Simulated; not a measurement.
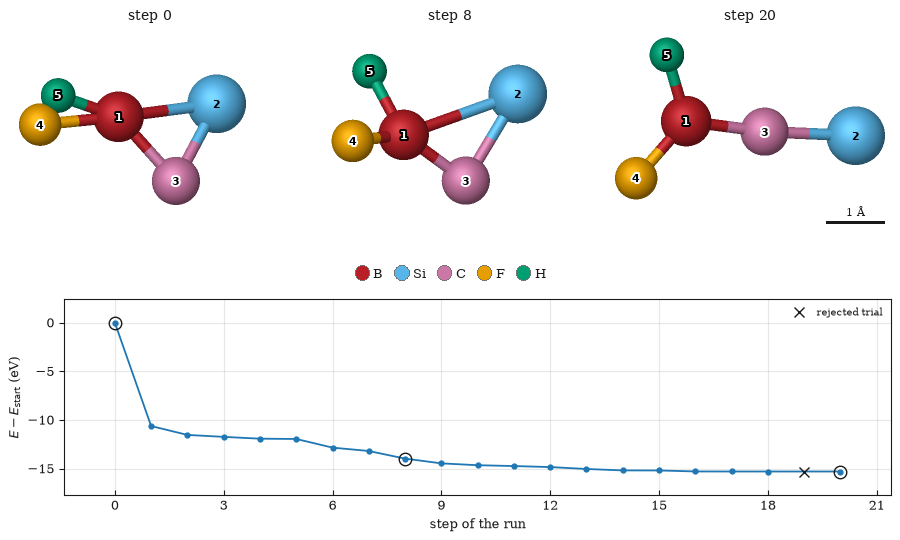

Frames of a relaxation of CHBFSi (multiplicity 2), marked on the history of the run. A ball-and-stick model, seen at a tilt.



Method: UKS PBE-D4/def2-SVP. Set-up: force threshold 0.03 eV/Å; at most 250 steps.

> Describe the path.

The energy falls by 15.306 eV in 19 accepted moves (20 points after the start). Largest force component: 82 eV/Å at the start, 0.014 eV/Å at the end. The line search rejected the trial step at point 19 of the run, counted from 0. F4 moves most after the best rigid fit: 0.93 Å. By element the largest moves are F 0.93 Å, C 0.92 Å, Si 0.88 Å, H 0.73 Å, B 0.61 Å. Near-neighbour distances that change, for instance: F4–H5 0.596 → 2.206 Å, B1–Si2 1.968 → 3.225 Å, B1–F4 1.440 → 1.341 Å, B1–H5 1.183 → 1.230 Å. Bonds break: B1–Si2 (1.97 → 3.22 Å), F4–H5 (0.60 → 2.21 Å). Bond angles that change, for instance: B1–C3–Si2 74.7° → 175.3°, F4–B1–H5 23.8° → 118.1°, C3–B1–H5 147.9° → 116.9°. From step 0 to 8: H5 moves most (0.96 Å), energy −13.982 eV. From step 8 to 20: Si2 moves most (1.00 Å), energy −1.324 eV.

Timing: the run behind this (5 atoms in its input) needed 28 s on 2 threads of Intel Xeon at 2.6 GHz. The command was `dft run in.yaml --threads 2 --pin off --events-out ev --progress --plain --max-ram 4352MiB`. The host was shared, and the program was a development build.
